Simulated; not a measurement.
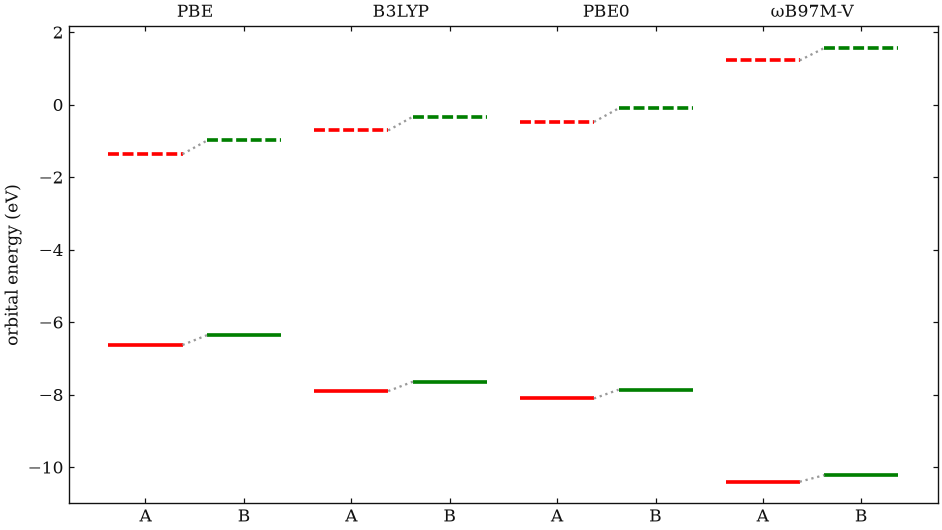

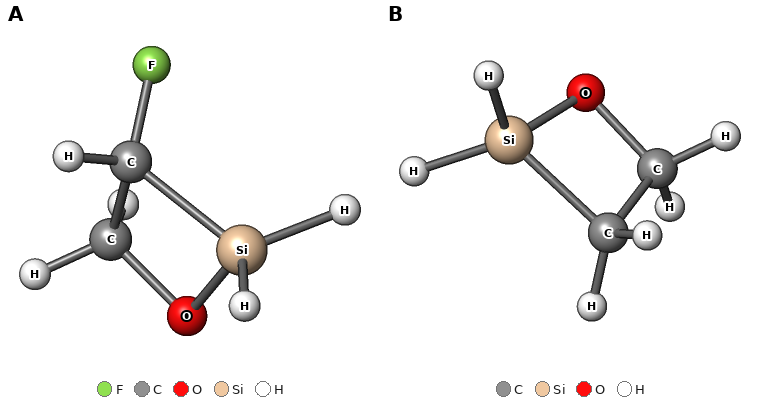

One change: A, C₂H₅FOSi (SMILES F[C@H]1CO[SiH2]1), becomes B, C₂H₆OSi (SMILES C1C[SiH2]O1). F on C is replaced by H. HOMO (solid) and LUMO (dashed) computed in def2-TZVPP at PBE0-D4/def2-TZVP geometries, both minima by their frequencies, gas phase. Empty levels above zero depend strongly on the basis.

### What does the change do to HOMO and LUMO?

PBE: the HOMO rises by 0.27 eV, the LUMO rises by 0.38 eV, and the separation goes from 5.26 to 5.37 eV. B3LYP: the HOMO rises by 0.26 eV, the LUMO rises by 0.38 eV, and the separation goes from 7.19 to 7.31 eV. PBE0: the HOMO rises by 0.24 eV, the LUMO rises by 0.38 eV, and the separation goes from 7.63 to 7.76 eV. ωB97M-V: the HOMO rises by 0.18 eV, the LUMO rises by 0.34 eV, and the separation goes from 11.62 to 11.78 eV.

### Do the functionals agree on the effect?

They agree on the direction for both levels; the HOMO shift lies between 0.18 and 0.27 eV and the LUMO shift between 0.34 and 0.38 eV, while the separations themselves differ by up to 6.4 eV between functionals.
